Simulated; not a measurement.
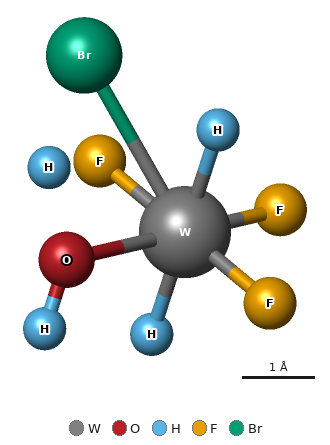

*The input geometry (ball-and-stick view, seen at a tilt). Sticks mark near contacts.*

Bond lengths as drawn: Br–W 2.87 Å, F–W 1.85 Å, H–O 1.01 Å, H–W 1.72 Å and O–W 2.29 Å.

Geometry relaxation of WH4BrOF3 (part 1 of 2)

System: WH4BrOF3.
Method: RKS B3LYP-D4/def2-SVP.

The input holds or restrains some coordinates. It belongs to a series of runs on one base structure; here: pulled along the bonds that form and break, towards end A.

Input file
```yaml
crystal:
  periodic: [false, false, false]
  atoms:
    - { symbol: W, position_ang: [0.0, 0.0, 0.0] }
    - { symbol: O, position_ang: [0.0, 0.0, 2.29] }
    - { symbol: H, position_ang: [-0.9095, -0.2814, 2.6271] }
    - { symbol: H, position_ang: [1.72, 0.0, 0.0] }
    - { symbol: F, position_ang: [0.0, 1.85, 0.0] }
    - { symbol: H, position_ang: [-1.72, 0.0, 0.0] }
    - { symbol: F, position_ang: [0.0, -1.85, 0.0] }
    - { symbol: F, position_ang: [0.0, 0.0, -1.85] }
    - { symbol: Br, position_ang: [1.8861, 1.9648, 0.905] }
    - { symbol: H, position_ang: [0.9076, 0.9455, 2.1267] }
basis:
  gaussian: { orbitals: def2-SVP }
hamiltonian:
  xc: b3lyp
  dispersion: d4
relax:
  f_tol: 0.15
  max_steps: 25
  restrain:
    - { distance: [0, 8], at: 3.77, k: 30.0 }
    - { distance: [9, 1], at: 2.21, k: 30.0 }
    - { distance: [0, 1], at: 1.94, k: 30.0 }
    - { distance: [9, 8], at: 1.55, k: 30.0 }
output:
  orbitals: {}
```

Launched with:
```bash
dft run input.yaml --threads 4 --pin off --max-ram 5120MiB --backend cpu --events-out ev --progress --plain --runs-dir out
```

Log
```
The last accepted step is kept in [file] (removed where the run ends without a failure and the disk answers)
Engine: dft, aarch64-unknown-linux-gnu
Functional definition: B3LYP
  parameter a0 = 0.2
  parameter ax = 0.72
  parameter ac = 0.81
  exchange = (1 - a0 - ax)*slater_x + ax*b88_x + a0*exact_x
  correlation = (1 - ac)*vwn_rpa_c + ac*lyp_c
1456 factors; integrals over basis functions are off by at most 3.8e-4 eV
mean field evaluation 1: about -82104.0783 eV, gradient 8.1e1 eV
mean field evaluation 2: about -81863.3885 eV, gradient 3.0e2 eV
mean field evaluation 4: about -82110.8038 eV, gradient 5.3e1 eV
mean field evaluation 8: about -82117.1910 eV, gradient 2.8e0 eV
mean field evaluation 16: about -82117.2870 eV, gradient 2.2e-2 eV
mean field evaluation 32: about -82115.7890 eV, gradient 1.8e1 eV
mean field -82117.28698652 eV, -3017.7546356584 hartree, gradient 4.5e-5 eV, S^2 0.000000; 2 other end points of the search recorded, 0 dependent functions left out
the calculation of the forces begins
reference -82117.28730897 eV, -3017.7546475083 hartree; 44, 44 occupied and 96, 96 virtual orbitals, 1456 factors
relax step   1: F+E_penalty+E_count = -82117.71297881 eV  Δ(F+E_penalty+E_count) = +0.000e0 eV  max|allowed force component| = 6.415e0 eV/Å  E_restraint = 27.36507657 eV  max|allowed force component, restraints' pulls added| = 2.404e1 eV/Å  Δτ_max = 0.0000 Å  (73 SCF iters, accepted)
  distance W 0 - Br 8 = 2.8700 Å
  distance H 9 - O 1 = 1.3207 Å
  distance W 0 - O 1 = 2.2900 Å
  distance H 9 - Br 8 = 1.8679 Å
these checks for a lower state are left out or cut short: starts, cluster_reference, orbital_swaps, neighbouring_geometries, increment
1456 factors; integrals over basis functions are off by at most 5.2e-4 eV
mean field -82118.57562780 eV, -3017.8019923519 hartree, gradient 2.2e-5 eV, S^2 0.000000; 0 other end points of the search recorded, 0 dependent functions left out
[... from here on the field's lines of each further geometry are left out, up to the last ...]
relax step   2: F+E_penalty+E_count = -82118.99468936 eV  Δ(F+E_penalty+E_count) = -1.282e0 eV  max|allowed force component| = 5.202e0 eV/Å  E_restraint = 13.01459350 eV  max|allowed force component, restraints' pulls added| = 1.802e1 eV/Å  Δτ_max = 0.1949 Å  (62 SCF iters, accepted)
relax step   3: F+E_penalty+E_count = -82120.20334557 eV  Δ(F+E_penalty+E_count) = -1.209e0 eV  max|allowed force component| = 3.859e0 eV/Å  E_restraint = 4.15443231 eV  max|allowed force component, restraints' pulls added| = 9.626e0 eV/Å  Δτ_max = 0.1948 Å  (56 SCF iters, accepted)
relax step   4: F+E_penalty+E_count = -82121.56730851 eV  Δ(F+E_penalty+E_count) = -1.364e0 eV  max|allowed force component| = 3.163e0 eV/Å  E_restraint = 0.45038120 eV  max|allowed force component, restraints' pulls added| = 3.546e0 eV/Å  Δτ_max = 0.1926 Å  (53 SCF iters, accepted)
relax step   5: F+E_penalty+E_count = -82122.62200476 eV  Δ(F+E_penalty+E_count) = -1.055e0 eV  max|allowed force component| = 1.463e0 eV/Å  E_restraint = 0.05107007 eV  max|allowed force component, restraints' pulls added| = 1.534e0 eV/Å  Δτ_max = 0.1936 Å  (41 SCF iters, accepted)
relax step   6: F+E_penalty+E_count = -82122.91709849 eV  Δ(F+E_penalty+E_count) = -2.951e-1 eV  max|allowed force component| = 1.206e0 eV/Å  E_restraint = 0.05702671 eV  max|allowed force component, restraints' pulls added| = 7.658e-1 eV/Å  Δτ_max = 0.1950 Å  (42 SCF iters, accepted)
relax step   7: F+E_penalty+E_count = -82123.11992538 eV  Δ(F+E_penalty+E_count) = -2.028e-1 eV  max|allowed force component| = 1.199e0 eV/Å  E_restraint = 0.05133675 eV  max|allowed force component, restraints' pulls added| = 5.140e-1 eV/Å  Δτ_max = 0.1999 Å  (40 SCF iters, accepted)
relax step   8: F+E_penalty+E_count = -82123.26244361 eV  Δ(F+E_penalty+E_count) = -1.425e-1 eV  max|allowed force component| = 1.187e0 eV/Å  E_restraint = 0.06695215 eV  max|allowed force component, restraints' pulls added| = 6.916e-1 eV/Å  Δτ_max = 0.1964 Å  (40 SCF iters, accepted)
relax step   9: F+E_penalty+E_count = -82123.32152826 eV  Δ(F+E_penalty+E_count) = -5.908e-2 eV  max|allowed force component| = 1.194e0 eV/Å  E_restraint = 0.05435291 eV  max|allowed force component, restraints' pulls added| = 7.266e-1 eV/Å  Δτ_max = 0.1710 Å  (40 SCF iters, accepted)
relax step  10: F+E_penalty+E_count = -82123.46386281 eV  Δ(F+E_penalty+E_count) = -1.423e-1 eV  max|allowed force component| = 1.210e0 eV/Å  E_restraint = 0.04822350 eV  max|allowed force component, restraints' pulls added| = 7.339e-1 eV/Å  Δτ_max = 0.1991 Å  (39 SCF iters, accepted)
relax step  11: F+E_penalty+E_count = -82123.47673126 eV  Δ(F+E_penalty+E_count) = -1.287e-2 eV  max|allowed force component| = 1.542e0 eV/Å  E_restraint = 0.02508032 eV  max|allowed force component, restraints' pulls added| = 1.673e0 eV/Å  Δτ_max = 0.1950 Å  (39 SCF iters, accepted)
relax step  12: F+E_penalty+E_count = -82123.52062060 eV  Δ(F+E_penalty+E_count) = -4.389e-2 eV  max|allowed force component| = 1.647e0 eV/Å  E_restraint = 0.01783572 eV  max|allowed force component, restraints' pulls added| = 1.787e0 eV/Å  Δτ_max = 0.1709 Å  (34 SCF iters, accepted)
relax step  13: F+E_penalty+E_count = -82123.51310119 eV  Δ(F+E_penalty+E_count) = +7.519e-3 eV  max|allowed force component| = 1.434e0 eV/Å  E_restraint = 0.02789912 eV  max|allowed force component, restraints' pulls added| = 1.067e0 eV/Å  Δτ_max = 0.2000 Å  (40 SCF iters, rejected (line search))
relax step  14: F+E_penalty+E_count = -82123.60915841 eV  Δ(F+E_penalty+E_count) = -8.854e-2 eV  max|allowed force component| = 1.241e0 eV/Å  E_restraint = 0.04061534 eV  max|allowed force component, restraints' pulls added| = 2.593e-1 eV/Å  Δτ_max = 0.0969 Å  (34 SCF iters, accepted)
relax step  15: F+E_penalty+E_count = -82123.60852394 eV  Δ(F+E_penalty+E_count) = +6.345e-4 eV  max|allowed force component| = 1.274e0 eV/Å  E_restraint = 0.03887558 eV  max|allowed force component, restraints' pulls added| = 4.402e-1 eV/Å  Δτ_max = 0.0343 Å  (32 SCF iters, accepted)
the calculation of the forces begins
reference -82123.23152175 eV, -3017.9730932987 hartree; 44, 44 occupied and 96, 96 virtual orbitals, 1458 factors
relax step  16: F+E_penalty+E_count = -82123.61220971 eV  Δ(F+E_penalty+E_count) = -3.686e-3 eV  max|allowed force component| = 1.294e0 eV/Å  E_restraint = 0.03721650 eV  max|allowed force component, restraints' pulls added| = 1.037e-1 eV/Å  Δτ_max = 0.0191 Å  (34 SCF iters, accepted)
  distance W 0 - Br 8 = 3.7719 Å
  distance H 9 - O 1 = 2.2096 Å
  distance W 0 - O 1 = 1.9290 Å
  distance H 9 - Br 8 = 1.5015 Å
1458 factors; integrals over basis functions are off by at most 7.2e-4 eV
mean field evaluation 160: about -82111.6693 eV, gradient 8.0e1 eV
```

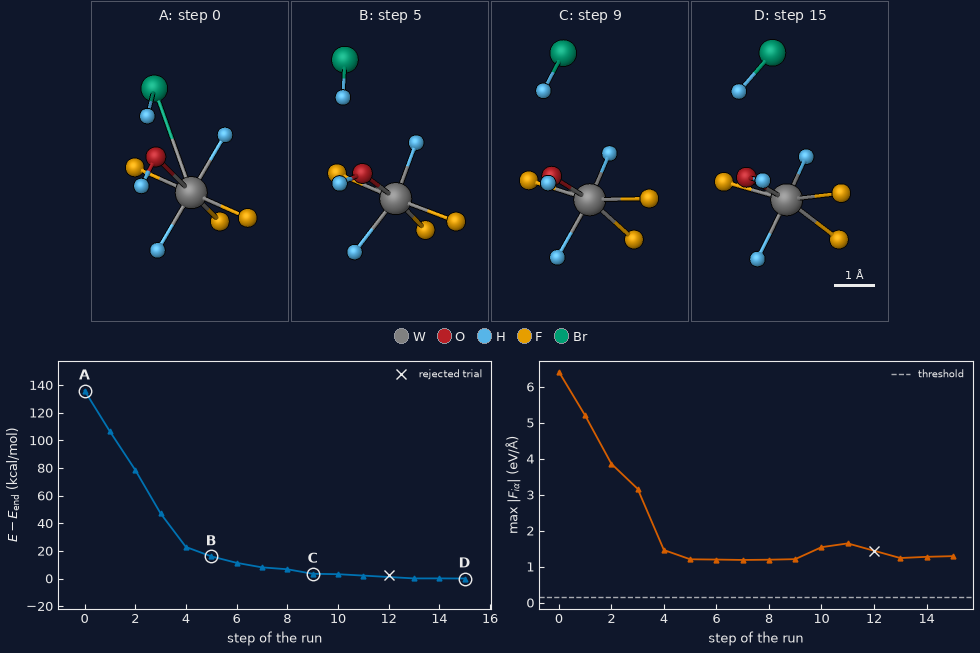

*Frames of the restrained relaxation (ball-and-stick view, seen at a tilt) above the curves, on which the letters mark them (the first geometry is step 0 here and step 1 in the log).*

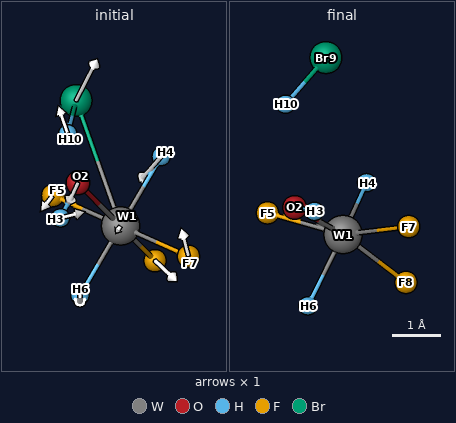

*Before (left) and after (right) the restrained relaxation, at one scale (ball-and-stick view, seen at a tilt). The white arrows give the displacements, at true length.*

Over 15 geometry steps the energy falls by 136.0 kcal/mol. Largest force component: 6.4 eV/Å at the start, 1.3 eV/Å at the end. The line search rejected the trial step at point 12 (counted from 0) and went back. The largest move after the best rigid fit is that of Br9, 1.44 Å. Largest moves by element: Br 1.44 Å, H 1.19 Å, F 0.93 Å, O 0.70 Å, W 0.22 Å. Distances before and after: W1–Br9 2.870 → 3.772 Å, Br9–H10 1.868 → 1.501 Å, W1–O2 2.290 → 1.929 Å, O2–H3 1.010 → 0.972 Å. Bonds break: W1–Br9 (2.87 → 3.77 Å). Among the angles that change: H4–W1–H6 180.0° → 127.5°, O2–W1–H4 90.0° → 121.7°, F5–W1–F8 90.0° → 121.2°. (Atoms are counted from 1 in the order of the input.)

```
mean field -82123.23118549 eV, -3017.9730809414 hartree, gradient 2.5e-5 eV, S^2 0.000000; 1 other end points of the search recorded, 0 dependent functions left out
the calculation of the forces begins
reference -82123.23152175 eV, -3017.9730932987 hartree; 44, 44 occupied and 96, 96 virtual orbitals, 1458 factors
Total energy: -82123.61254597 eV, -3017.9870956804 hartree
Atom 0 at    -0.206196     0.021906    -0.046805 Å, force    -0.142095    -0.035200     0.301003 eV/Å
Atom 1 at    -0.477669     0.230793     1.851575 Å, force     0.068826    -0.132932    -0.277190 eV/Å
Atom 2 at    -0.465202    -0.572253     2.399448 Å, force     0.003980     0.085834    -0.047463 eV/Å
Atom 3 at     1.150616     0.665889    -0.826102 Å, force    -0.008423     0.064640     0.004053 eV/Å
Atom 4 at    -0.505795     1.871760    -0.009105 Å, force     0.057368     0.008394    -0.019035 eV/Å
Atom 5 at    -1.822961     0.142880    -0.526193 Å, force    -0.005739    -0.019987    -0.027126 eV/Å
Atom 6 at     0.455413    -1.636142     0.562767 Å, force     0.006413    -0.002939     0.029970 eV/Å
Atom 7 at    -0.250329    -0.935288    -1.657913 Å, force    -0.013771     0.018699     0.009883 eV/Å
Atom 8 at     2.692438     1.471849     1.882707 Å, force    -1.260107    -0.087792     0.579428 eV/Å
Atom 9 at     1.313885     1.367504     2.468421 Å, force     1.293547     0.101284    -0.553523 eV/Å
Dipole moment:    -0.182851    -0.140012     0.354291 e Å
```

Trajectory as extended XYZ (Å, eV, eV/Å), 11 of the 16 frames kept, from step=1 to step=16
```
10
Properties=species:S:1:pos:R:3:forces:R:3 step=1 energy=-82117.71298
W     0.0000    0.0000    0.0000    0.8585   2.0258   3.9864
O     0.0000    0.0000    2.2900    0.0109   0.1394  -3.0408
H    -0.9095   -0.2814    2.6271    1.6100   1.0999   0.0407
H     1.7200    0.0000    0.0000    1.6673  -1.6442  -1.9749
F     0.0000    1.8500    0.0000   -6.4149   0.2951  -3.1806
H    -1.7200    0.0000    0.0000   -1.4108  -1.0795  -0.8323
F     0.0000   -1.8500    0.0000   -0.1463  -0.3582   0.6635
F     0.0000    0.0000   -1.8500    0.0108   0.3729  -0.1238
Br    1.8861    1.9648    0.9050    5.0265  -0.5883   4.2500
H     0.9076    0.9455    2.1267   -1.2120  -0.2628   0.2118
```

Time and hardware: a run of the B3LYP-D4/def2-SVP relaxation behind this (10 atoms in its input) took 55 s of wall time on 4 threads of Arm Neoverse V2, with a peak memory of 0.46 GiB. The host was shared, so the time is rough. The program was a development build.
